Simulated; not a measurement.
# Ba on Ta(110): change of the work function, part 2 of 4

How does Ba on the hollow site change the work function of Ta(110) as the layer fills?

Plane-wave DFT, PBE, built-in PAW.

So far, work function, upper face (eV): step 2 (the clean slab) 4.77.

### Step 3. The covered slab, k-mesh 4×4×1, coverage 0.111 ML

System of this step: Ba/Ta(110). The cell holds 37 atoms: 36 Ta and 1 Ba. Its edges and angles: a = 8.600 Å, b = 8.600 Å, c = 28.565 Å, α = 90.0°, β = 90.0°, γ = 70.5°. Vacuum lies along c.

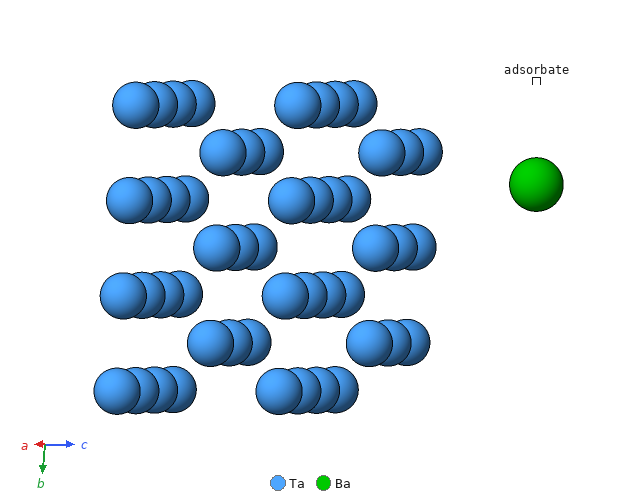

The cell of this step (tantalum blue, barium green). Some periodic images of atoms are drawn too.

The clean slab as it ended is repeated in the plane and the adsorbate is set on one face; the cell's size fixes the coverage, and the k-mesh shrinks with it to keep the sampling density about even. Adsorbate and upper layers relax, since the dipole depends on the height.

The input, input.yaml:

```yaml
crystal:
  lattice:
    - [7.0215703371, -4.965, 0.0]
    - [7.0215703371, 4.965, 0.0]
    - [0.0, 0.0, 28.5648956225]
  atoms:
    - { symbol: Ta, position: [0.0, 0.0, 0.3150720422] }
    - { symbol: Ta, position: [0.1666666667, 0.1666666667, 0.397009098] }
    - { symbol: Ta, position: [0.0, 0.0, 0.4790301105] }
    - { symbol: Ta, position: [0.1666666667, 0.1666666667, 0.5577754344] }
    - { symbol: Ta, position: [0.0, 0.3333333333, 0.3150720422] }
    - { symbol: Ta, position: [0.1666666667, 0.5, 0.397009098] }
    - { symbol: Ta, position: [0.0, 0.3333333333, 0.4790301105] }
    - { symbol: Ta, position: [0.1666666667, 0.5, 0.5577754344] }
    - { symbol: Ta, position: [0.0, 0.6666666667, 0.3150720422] }
    - { symbol: Ta, position: [0.1666666667, 0.8333333333, 0.397009098] }
    - { symbol: Ta, position: [0.0, 0.6666666667, 0.4790301105] }
    - { symbol: Ta, position: [0.1666666667, 0.8333333333, 0.5577754344] }
    - { symbol: Ta, position: [0.3333333333, 0.0, 0.3150720422] }
    - { symbol: Ta, position: [0.5, 0.1666666667, 0.397009098] }
    - { symbol: Ta, position: [0.3333333333, 0.0, 0.4790301105] }
    - { symbol: Ta, position: [0.5, 0.1666666667, 0.5577754344] }
    - { symbol: Ta, position: [0.3333333333, 0.3333333333, 0.3150720422] }
    - { symbol: Ta, position: [0.5, 0.5, 0.397009098] }
    - { symbol: Ta, position: [0.3333333333, 0.3333333333, 0.4790301105] }
    - { symbol: Ta, position: [0.5, 0.5, 0.5577754344] }
    - { symbol: Ta, position: [0.3333333333, 0.6666666667, 0.3150720422] }
    - { symbol: Ta, position: [0.5, 0.8333333333, 0.397009098] }
    - { symbol: Ta, position: [0.3333333333, 0.6666666667, 0.4790301105] }
    - { symbol: Ta, position: [0.5, 0.8333333333, 0.5577754344] }
    - { symbol: Ta, position: [0.6666666667, 0.0, 0.3150720422] }
    - { symbol: Ta, position: [0.8333333333, 0.1666666667, 0.397009098] }
    - { symbol: Ta, position: [0.6666666667, 0.0, 0.4790301105] }
    - { symbol: Ta, position: [0.8333333333, 0.1666666667, 0.5577754344] }
    - { symbol: Ta, position: [0.6666666667, 0.3333333333, 0.3150720422] }
    - { symbol: Ta, position: [0.8333333333, 0.5, 0.397009098] }
    - { symbol: Ta, position: [0.6666666667, 0.3333333333, 0.4790301105] }
    - { symbol: Ta, position: [0.8333333333, 0.5, 0.5577754344] }
    - { symbol: Ta, position: [0.6666666667, 0.6666666667, 0.3150720422] }
    - { symbol: Ta, position: [0.8333333333, 0.8333333333, 0.397009098] }
    - { symbol: Ta, position: [0.6666666667, 0.6666666667, 0.4790301105] }
    - { symbol: Ta, position: [0.8333333333, 0.8333333333, 0.5577754344] }
    - { symbol: Ba, position: [0.28, 0.28, 0.6849279578] }
kpoints:
  mp_grid: { grid: [4, 4, 1] }
hamiltonian:
  xc: pbe
scf:
  occupations: { method: fermi_dirac, width: 0.1 }
  convergence: { dr2_threshold: 1.0e-08 }
efield:
  axis: 3
  dipole_correction: true
  ramp_position: 0.97
  ramp_width: 0.06
relax:
  f_tol: 0.02
  max_steps: 60
  constraints:
    - { sites: [0, 1, 4, 5, 8, 9, 12, 13, 16, 17, 20, 21, 24, 25, 28, 29, 32, 33] }
output:
  write_potential: true
  write_density: true
  volumetric_format: npy
```

The run is started by

```
$ dft run input.yaml --threads 4 --pin off --max-ram 16384MiB --backend cpu --events-out ev --progress --plain --runs-dir out
```

Numbers of over 12 decimals in the logs are rounded to 6 here.

The program printed:

```text
[...]
Crystal: 37 atoms, lattice volume = 1991.664 Å³
Basis set: ecut = 420 eV, 39021 PW (Γ), exchange–correlation on 120×120×384 points (8 copies of the dense FFT grid, shifted against one another)
Bands: 287, of which v1, the nominal top of the filled ones, is band 239 counted from 1 (238 counted from 0)
Symmetry: 2 space group operations
[...]
k-points: 7 of 16 (time reversal used)
[...]
SCF iter   1: F=—  HF=-363491.860848 eV  |F-HF|=—  |Δ(HF+E_count)|=         —  Δρ=6.32e-3  dr2=3.35e1  ethr=1.77e-3  p=1.264 e·Å  D=1.15e-1 V/Å  ΔV_dip=-3.28 eV  dr2_dipole=1.56e1  V_vac-E_F(+/−)=1.80/5.08 eV  ⟨swp⟩=15.7  Hψ=12469  notcnv=0
[...]
SCF iter  11: F=-363491.418992 eV  HF=-363491.418992 eV  |F-HF|=2.33e-10  |Δ(HF+E_count)|=   4.60e-9  Δρ=1.39e-7  dr2=1.02e-9  ethr=2.09e-12  p=1.091 e·Å  D=9.91e-2 V/Å  ΔV_dip=-2.83 eV  dr2_dipole=2.87e-12  V_vac-E_F(+/−)=1.96/4.79 eV  ⟨swp⟩=11.0  Hψ=14302  notcnv=0
SCF 1 converged in 11 iterations: F = -363491.418992 eV  dr2 = 1.02e-9
[...]
relax step   1: F+E_penalty+E_count = -363491.41899246 eV  Δ(F+E_penalty+E_count) = +0.000e0 eV  max|allowed force component| = 1.593e0 eV/Å  Δτ_max = 0.0000 Å  (11 SCF iters, accepted)
[...]
SCF iter   1: F=—  HF=-363491.822379 eV  |F-HF|=—  |Δ(HF+E_count)|=         —  Δρ=2.60e-3  dr2=9.09e-1  ethr=1.32e-4  p=1.091 e·Å  D=9.91e-2 V/Å  ΔV_dip=-2.83 eV  dr2_dipole=8.56e-2  V_vac-E_F(+/−)=1.96/4.79 eV  ⟨swp⟩=2.0  Hψ=6904  notcnv=0
[...]
eigensolver tolerance schedule calibrated: the retry pair's looser diagonalisation under-reported the residual by θ = 0.31 (0.22/decade); ethr = c·dr2/N_el runs at the constant in force after the calibration composes with the one it found (an armed cap, an earlier calibration), c = 2.0e-2
[...]
SCF iter   2: F=—  HF=-363491.767375 eV  |F-HF|=—  |Δ(HF+E_count)|=   5.50e-2  Δρ=1.29e-3  dr2=1.03e-1  ethr=3.83e-5  p=1.101 e·Å  D=1.00e-1 V/Å  ΔV_dip=-2.86 eV  dr2_dipole=2.22e-3  V_vac-E_F(+/−)=1.93/4.79 eV  ⟨swp⟩=3.1  Hψ=4218  notcnv=0
[...]
SCF iter   9: F=-363491.754856 eV  HF=-363491.754856 eV  |F-HF|=2.27e-9  |Δ(HF+E_count)|=   3.25e-8  Δρ=2.23e-7  dr2=2.28e-9  ethr=1.00e-12  p=1.115 e·Å  D=1.01e-1 V/Å  ΔV_dip=-2.89 eV  dr2_dipole=4.30e-10  V_vac-E_F(+/−)=1.89/4.79 eV  ⟨swp⟩=11.3  Hψ=14757  notcnv=0
SCF 2 converged in 9 iterations: F = -363491.754856 eV  dr2 = 2.28e-9
relax step   2: F+E_penalty+E_count = -363491.75485577 eV  Δ(F+E_penalty+E_count) = -3.359e-1 eV  max|allowed force component| = 1.419e0 eV/Å  Δτ_max = 0.1948 Å  (9 SCF iters, accepted)
SCF iter   1: F=—  HF=-363492.036437 eV  |F-HF|=—  |Δ(HF+E_count)|=         —  Δρ=1.94e-3  dr2=8.65e-1  ethr=1.33e-3  p=1.115 e·Å  D=1.01e-1 V/Å  ΔV_dip=-2.89 eV  dr2_dipole=1.82e-1  V_vac-E_F(+/−)=1.90/4.80 eV  ⟨swp⟩=5.6  Hψ=4329  notcnv=0
[...]
SCF iter   9: F=-363492.007598 eV  HF=-363492.007598 eV  |F-HF|=3.67e-9  |Δ(HF+E_count)|=   4.00e-8  Δρ=2.74e-7  dr2=2.72e-9  ethr=2.09e-12  p=1.073 e·Å  D=9.75e-2 V/Å  ΔV_dip=-2.79 eV  dr2_dipole=6.89e-11  V_vac-E_F(+/−)=2.00/4.79 eV  ⟨swp⟩=9.0  Hψ=16019  notcnv=0
SCF 3 converged in 9 iterations: F = -363492.007598 eV  dr2 = 2.72e-9
relax step   3: F+E_penalty+E_count = -363492.00759839 eV  Δ(F+E_penalty+E_count) = -2.527e-1 eV  max|allowed force component| = 9.076e-1 eV/Å  Δτ_max = 0.1944 Å  (9 SCF iters, accepted)
[...]
relax step   4: F+E_penalty+E_count = -363492.13066010 eV  Δ(F+E_penalty+E_count) = -1.231e-1 eV  max|allowed force component| = 2.593e-1 eV/Å  Δτ_max = 0.1949 Å  (9 SCF iters, accepted)
[...]
relax step   5: F+E_penalty+E_count = -363492.12576086 eV  Δ(F+E_penalty+E_count) = +4.899e-3 eV  max|allowed force component| = 1.966e-1 eV/Å  Δτ_max = 0.2000 Å  (10 SCF iters, rejected (line search))
[...]
relax step   6: F+E_penalty+E_count = -363492.15002993 eV  Δ(F+E_penalty+E_count) = -1.937e-2 eV  max|allowed force component| = 8.283e-2 eV/Å  Δτ_max = 0.1000 Å  (9 SCF iters, accepted)
SCF iter   1: F=—  HF=-363492.152386 eV  |F-HF|=—  |Δ(HF+E_count)|=         —  Δρ=5.26e-4  dr2=2.11e-2  ethr=4.45e-5  p=0.976 e·Å  D=8.86e-2 V/Å  ΔV_dip=-2.53 eV  dr2_dipole=8.09e-4  V_vac-E_F(+/−)=2.26/4.80 eV  ⟨swp⟩=4.4  Hψ=4015  notcnv=0
[...]
SCF iter   8: F=-363492.151772 eV  HF=-363492.151772 eV  |F-HF|=2.79e-9  |Δ(HF+E_count)|=   2.29e-8  Δρ=1.99e-7  dr2=3.87e-9  ethr=2.09e-12  p=0.971 e·Å  D=8.82e-2 V/Å  ΔV_dip=-2.52 eV  dr2_dipole=8.28e-10  V_vac-E_F(+/−)=2.28/4.79 eV  ⟨swp⟩=10.6  Hψ=14336  notcnv=0
SCF 7 converged in 8 iterations: F = -363492.151772 eV  dr2 = 3.87e-9
relax step   7: F+E_penalty+E_count = -363492.15177191 eV  Δ(F+E_penalty+E_count) = -1.742e-3 eV  max|allowed force component| = 1.712e-2 eV/Å  Δτ_max = 0.0498 Å  (8 SCF iters, accepted)
NSCF: frozen V_eff on 7 k-points
[...]
SCF converged after 8 iterations
Free energy (F): -363492.151772 eV
[...]
Internal energy: -363490.482970 eV  (E = F + TS)
E sigma→0 (E₀):  -363491.317371 eV
Entropy (-TS):   -1.668802 eV (-45.103 meV/atom)
Fermi energy:    4.128700 eV
Dipole field:    D = 0.088171 V/Å  (p = 0.970462 e·Å, saw-weighted, corrected)
Work function:   Φ+ = 2.2761 eV   Φ− = 4.7947 eV
[...]
--- Forces (eV/Å), atoms counted from 1 ---
  atom   1  Ta     0.00196636     0.00000000     0.43207176
  atom   2  Ta    -0.03197767     0.00000000    -0.47799364
  atom   3  Ta     0.00645188     0.00000000    -0.00311349
  atom   4  Ta     0.00870145     0.00000000     0.01712445
  atom   5  Ta     0.00335302    -0.00502449     0.42140467
  atom   6  Ta     0.01197550    -0.00327592    -0.47655898
  atom   7  Ta    -0.01264198    -0.01046278     0.00592331
  atom   8  Ta     0.01293335    -0.00725864     0.00030680
  atom   9  Ta    -0.00433092     0.00042459     0.41172945
  atom  10  Ta     0.00004459     0.00221021    -0.38906481
  atom  11  Ta    -0.00609873    -0.00517421     0.00327273
  atom  12  Ta    -0.00329867    -0.00427062    -0.01183746
  atom  13  Ta     0.00335302     0.00502449     0.42140467
  atom  14  Ta     0.01197550     0.00327592    -0.47655898
  atom  15  Ta    -0.01264198     0.01046278     0.00592331
  atom  16  Ta     0.01293335     0.00725864     0.00030680
  atom  17  Ta    -0.00298866     0.00000000     0.40988881
  atom  18  Ta     0.03395691     0.00000000    -0.39004932
  atom  19  Ta    -0.00531536     0.00000000     0.00137689
  atom  20  Ta    -0.01468046     0.00000000    -0.00754375
  atom  21  Ta    -0.00268570    -0.00161343     0.43840479
  atom  22  Ta    -0.03353521    -0.01717510    -0.40309046
  atom  23  Ta     0.00454015    -0.00001089     0.00077972
  atom  24  Ta     0.01239532     0.00346592     0.00806279
  atom  25  Ta    -0.00433092    -0.00042459     0.41172945
  atom  26  Ta     0.00004459    -0.00221021    -0.38906481
  atom  27  Ta    -0.00609873     0.00517421     0.00327273
  atom  28  Ta    -0.00329867     0.00427062    -0.01183746
  atom  29  Ta    -0.00268570     0.00161343     0.43840479
  atom  30  Ta    -0.03353521     0.01717510    -0.40309046
  atom  31  Ta     0.00454015     0.00001089     0.00077972
  atom  32  Ta     0.01239532    -0.00346592     0.00806279
  atom  33  Ta     0.00527960     0.00000000     0.41630917
  atom  34  Ta     0.02516738     0.00000000    -0.40358255
  atom  35  Ta    -0.01132614     0.00000000    -0.00138071
  atom  36  Ta     0.01443179     0.00000000    -0.00560755
  atom  37  Ba     0.00503696     0.00000000    -0.00610512
  max |Σ_I F_I| component: 6.00e-5 eV/Å
--- Band table (eV; the first three rows and the last of 7) ---
  k-point 0: bands = [... 235 lower, 3.9735, 3.9881, 4.0564, 4.0682, 4.0731, 4.0777, 4.0811, 4.2216, ... 44 higher]
  k-point 1: bands = [... 235 lower, 3.9238, 4.0216, 4.0376, 4.1033, 4.1969, 4.2261, 4.2899, 4.3186, ... 44 higher]
  k-point 2: bands = [... 235 lower, 3.9793, 4.0030, 4.0887, 4.1211, 4.1403, 4.1524, 4.1756, 4.2292, ... 44 higher]
  k-point 6: bands = [... 235 lower, 3.9262, 3.9716, 4.0000, 4.1512, 4.1598, 4.1671, 4.1765, 4.2184, ... 44 higher]
--- Relaxed structure (7 steps of the walk, 6 accepted, 0 SCFs on fresh bases) ---
  F+E_penalty+E_count = -363492.15177191 eV   max|allowed force component| = 1.712e-2 eV/Å
  atoms:
    - { symbol: Ta, position: [0.0, 0.0, 0.315072] }
    - { symbol: Ta, position: [0.1666666667, 0.1666666667, 0.397009] }
    - { symbol: Ta, position: [-0.000587145, -0.000587145, 0.479480] }
    - { symbol: Ta, position: [0.163699, 0.163699, 0.556249] }
    - { symbol: Ta, position: [2.7755575615628914e-17, 0.333333, 0.315072] }
    - { symbol: Ta, position: [0.1666666667, 0.5, 0.397009] }
    - { symbol: Ta, position: [-0.00189125, 0.334266, 0.478554] }
    - { symbol: Ta, position: [0.168834, 0.498932, 0.557109] }
    - { symbol: Ta, position: [5.551115123125783e-17, 0.666667, 0.315072] }
    - { symbol: Ta, position: [0.166667, 0.833333, 0.397009] }
    - { symbol: Ta, position: [-0.00132138, 0.667601, 0.478757] }
    - { symbol: Ta, position: [0.166258, 0.831176, 0.559611] }
    - { symbol: Ta, position: [0.333333, 2.7755575615628914e-17, 0.315072] }
    - { symbol: Ta, position: [0.5, 0.1666666667, 0.397009] }
    - { symbol: Ta, position: [0.334266, -0.00189125, 0.478554] }
    - { symbol: Ta, position: [0.498932, 0.168834, 0.557109] }
    - { symbol: Ta, position: [0.3333333333, 0.3333333333, 0.315072] }
    - { symbol: Ta, position: [0.5, 0.5, 0.397009] }
    - { symbol: Ta, position: [0.333761, 0.333761, 0.478462] }
    - { symbol: Ta, position: [0.501327, 0.501327, 0.559207] }
    - { symbol: Ta, position: [0.333333, 0.6666666667, 0.315072] }
    - { symbol: Ta, position: [0.5, 0.833333, 0.397009] }
    - { symbol: Ta, position: [0.333507, 0.667005, 0.479281] }
    - { symbol: Ta, position: [0.497256, 0.836497, 0.559395] }
    - { symbol: Ta, position: [0.666667, 5.551115123125783e-17, 0.315072] }
    - { symbol: Ta, position: [0.833333, 0.166667, 0.397009] }
    - { symbol: Ta, position: [0.667601, -0.00132138, 0.478757] }
    - { symbol: Ta, position: [0.831176, 0.166258, 0.559611] }
    - { symbol: Ta, position: [0.6666666667, 0.333333, 0.315072] }
    - { symbol: Ta, position: [0.833333, 0.5, 0.397009] }
    - { symbol: Ta, position: [0.667005, 0.333507, 0.479281] }
    - { symbol: Ta, position: [0.836497, 0.497256, 0.559395] }
    - { symbol: Ta, position: [0.6666666667, 0.6666666667, 0.315072] }
    - { symbol: Ta, position: [0.8333333333, 0.8333333333, 0.397009] }
    - { symbol: Ta, position: [0.666642, 0.666642, 0.479380] }
    - { symbol: Ta, position: [0.832076, 0.832076, 0.558783] }
    - { symbol: Ba, position: [0.278011, 0.278011, 0.660845] }
```

Run time: 16 min. Hardware: 4 threads of Arm Neoverse V2, shared host; peak memory 10 GiB.

The steps of the relaxation:

```
step  energy less that of the first step (eV)  largest force component (eV/Å)
   1                                   0.0000                          1.5926
   2                                  -0.3359                          1.4192
   3                                  -0.5886                          0.9076
   4                                  -0.7117                          0.2593
   5                                  -0.7068                          0.1966
   6                                  -0.7310                          0.0828
   7                                  -0.7328                          0.0171
```

Relaxation step 5 was tried and not accepted.

The run keeps the 2 symmetry operations that it works with, so distortions that break them were not tested.

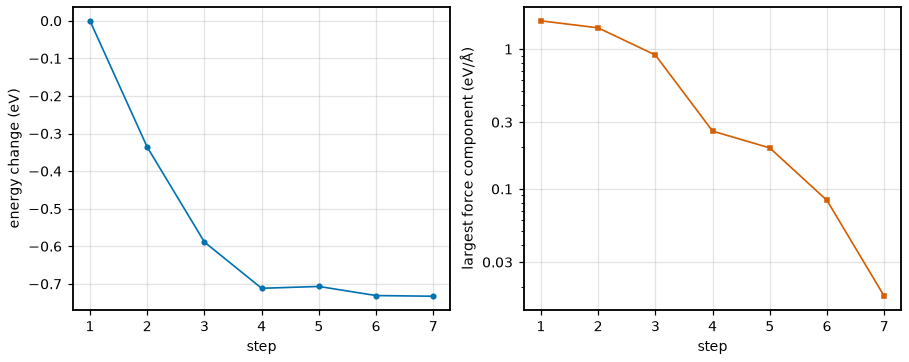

Energy and largest force along the relaxation.

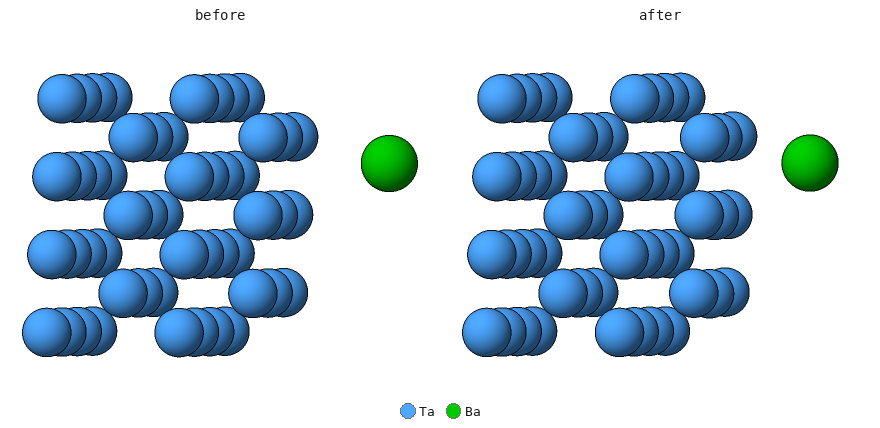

The structure before and after the relaxation, drawn at the same scale.

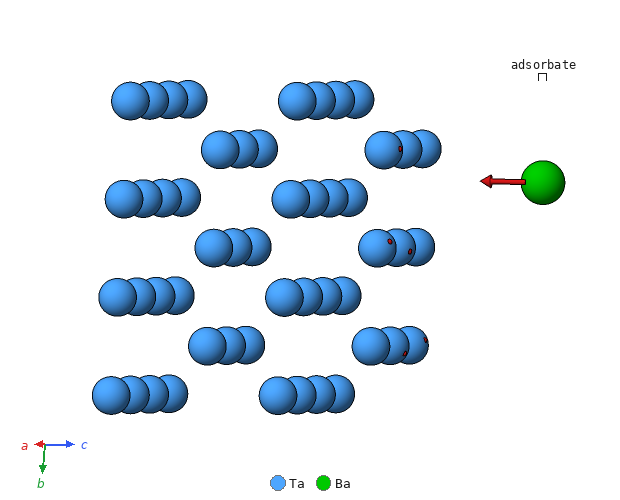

Displacements in the relaxation, exaggerated; the longest in the cell stands for 0.69 Å. Some periodic images of atoms are drawn too.

The atoms that moved most (Å):

```
atom      dx      dy      dz  length
Ba37  -0.028   0.000  -0.688   0.689
 Ta4  -0.042   0.000  -0.044   0.060
Ta28  -0.018   0.009   0.052   0.056
Ta12  -0.018  -0.009   0.052   0.056
Ta32   0.003  -0.029   0.046   0.055
Ta24   0.003   0.029   0.046   0.055
Ta20   0.019   0.000   0.041   0.045
Ta36  -0.018   0.000   0.029   0.034
```

Final coordinates:

```cif
data_structure
_symmetry_space_group_name_H-M 'P 1'
_symmetry_Int_Tables_number 1
_cell_length_a 8.5996
_cell_length_b 8.5996
_cell_length_c 28.5649
_cell_angle_alpha 90.000
_cell_angle_beta 90.000
_cell_angle_gamma 70.529
_cell_volume 1991.66
loop_
_atom_site_label
_atom_site_type_symbol
_atom_site_fract_x
_atom_site_fract_y
_atom_site_fract_z
_atom_site_occupancy
Ta1 Ta 0.00000 0.00000 0.31507 1
Ta2 Ta 0.16667 0.16667 0.39701 1
Ta3 Ta 0.99941 0.99941 0.47948 1
Ta4 Ta 0.16370 0.16370 0.55625 1
Ta5 Ta 0.00000 0.33333 0.31507 1
Ta6 Ta 0.16667 0.50000 0.39701 1
Ta7 Ta 0.99811 0.33427 0.47855 1
Ta8 Ta 0.16883 0.49893 0.55711 1
Ta9 Ta 0.00000 0.66667 0.31507 1
Ta10 Ta 0.16667 0.83333 0.39701 1
Ta11 Ta 0.99868 0.66760 0.47876 1
Ta12 Ta 0.16626 0.83118 0.55961 1
Ta13 Ta 0.33333 0.00000 0.31507 1
Ta14 Ta 0.50000 0.16667 0.39701 1
Ta15 Ta 0.33427 0.99811 0.47855 1
Ta16 Ta 0.49893 0.16883 0.55711 1
Ta17 Ta 0.33333 0.33333 0.31507 1
Ta18 Ta 0.50000 0.50000 0.39701 1
Ta19 Ta 0.33376 0.33376 0.47846 1
Ta20 Ta 0.50133 0.50133 0.55921 1
Ta21 Ta 0.33333 0.66667 0.31507 1
Ta22 Ta 0.50000 0.83333 0.39701 1
Ta23 Ta 0.33351 0.66700 0.47928 1
Ta24 Ta 0.49726 0.83650 0.55939 1
Ta25 Ta 0.66667 0.00000 0.31507 1
Ta26 Ta 0.83333 0.16667 0.39701 1
Ta27 Ta 0.66760 0.99868 0.47876 1
Ta28 Ta 0.83118 0.16626 0.55961 1
Ta29 Ta 0.66667 0.33333 0.31507 1
Ta30 Ta 0.83333 0.50000 0.39701 1
Ta31 Ta 0.66700 0.33351 0.47928 1
Ta32 Ta 0.83650 0.49726 0.55939 1
Ta33 Ta 0.66667 0.66667 0.31507 1
Ta34 Ta 0.83333 0.83333 0.39701 1
Ta35 Ta 0.66664 0.66664 0.47938 1
Ta36 Ta 0.83208 0.83208 0.55878 1
Ba37 Ba 0.27801 0.27801 0.66084 1
```

This step gave:

- energy at zero smearing: -363491.3174 eV
- work function, upper face: 2.276 eV
- work function, lower face: 4.795 eV
- dipole along the normal: 0.9705 e·Å
- step between the vacuum levels: -2.519 eV

Running mean over 2.341 Å of the planar mean; the ramp of the sawtooth is left out. Table of electron's electrostatic potential energy less the Fermi level by z:

```
z (Å)  electron's electrostatic potential energy less the Fermi level (eV)
    4                                                                 4.79
    6                                                                 4.60
    8                                                                -5.20
   10                                                                -10.0
   12                                                                -9.97
   14                                                                -10.2
   16                                                                -10.1
   18                                                                 1.15
   20                                                                 1.46
   22                                                                 2.25
   24                                                                 2.28
```

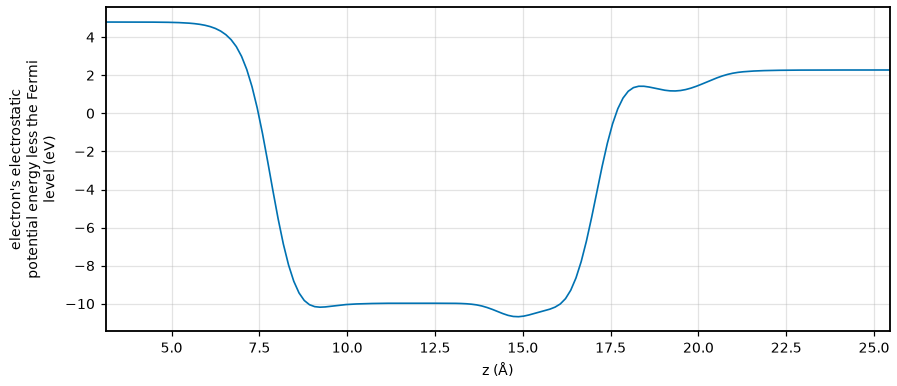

Electron's electrostatic potential energy less the Fermi level against z.

The relaxation took 7 steps and lowered the energy by 0.73 eV; the largest force on the free atoms ends at 0.017 eV/Å.

The covered face has 2.28 eV, -2.49 eV against the clean one; the bare back face has moved by -0.02 eV, a measure of how thin the slab is.

(Continued in part 3 of 4.)

[Logs are printed without paths, hosts, clocks, repeated set-up lines and the standing remarks that a program may print on its own settings, such as how far it seeks lower states.]

[Hosts, paths, dates, database ids (printed as entryN), source tags and the programs' standing remarks are cut or masked in the printed files.]

[Maps of the electrostatic potential energy from the program leave out the sawtooth potential of an applied field or a dipole correction, so their vacuum need not be flat; planar profiles and work functions include it.]
